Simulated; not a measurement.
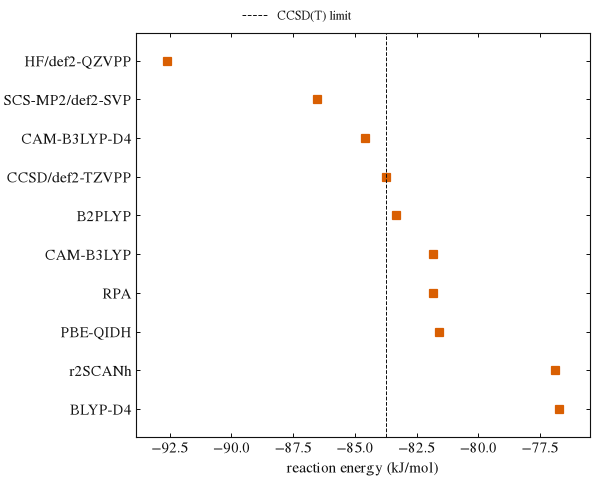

Electronic reaction energy of BSiH₃ClF (FB[SiH2]Cl) + CH₄FN (NCF) → CH₅ClFNSi (FCN[SiH2]Cl) + BH₂F (BF) (SMILES in brackets) at several levels (functionals in def2-TZVPP unless a basis is named), isolated molecules at PBE0-D4 triple-zeta geometries, minima by their frequencies, no zero-point or thermal terms. The line is frozen-core CCSD(T) at the basis limit (MP2 extrapolated from triple and quadruple zeta, plus CCSD(T) less MP2 in a smaller set). B2PLYP, RPA and PBE-QIDH hold a correlation term that converges slowly with the basis, so part of the distance to the limit is basis error. No dispersion term is added to B2PLYP, CAM-B3LYP, PBE-QIDH and r2SCANh. The distance of SCS-MP2/def2-SVP and CCSD/def2-TZVPP to the limit includes basis error.

> Which level comes closest to the line (CCSD(T) limit), and which misses most?

Closest CCSD/def2-TZVPP (−83.8 kJ/mol), against −83.7 kJ/mol; farthest HF/def2-QZVPP (−92.6 kJ/mol).

> Give the values.

```
           level  kJ/mol  less CCSD(T) limit
   HF/def2-QZVPP   −92.6                −8.9
SCS-MP2/def2-SVP   −86.5                −2.8
    CAM-B3LYP-D4   −84.6                −0.9
 CCSD/def2-TZVPP   −83.8                 0.0
          B2PLYP   −83.3                 0.4
       CAM-B3LYP   −81.9                 1.9
             RPA   −81.8                 1.9
        PBE-QIDH   −81.6                 2.2
         r2SCANh   −76.9                 6.9
         BLYP-D4   −76.7                 7.0
   CCSD(T) limit   −83.7                 0.0
```

Caveats: one conformer of each flexible molecule.
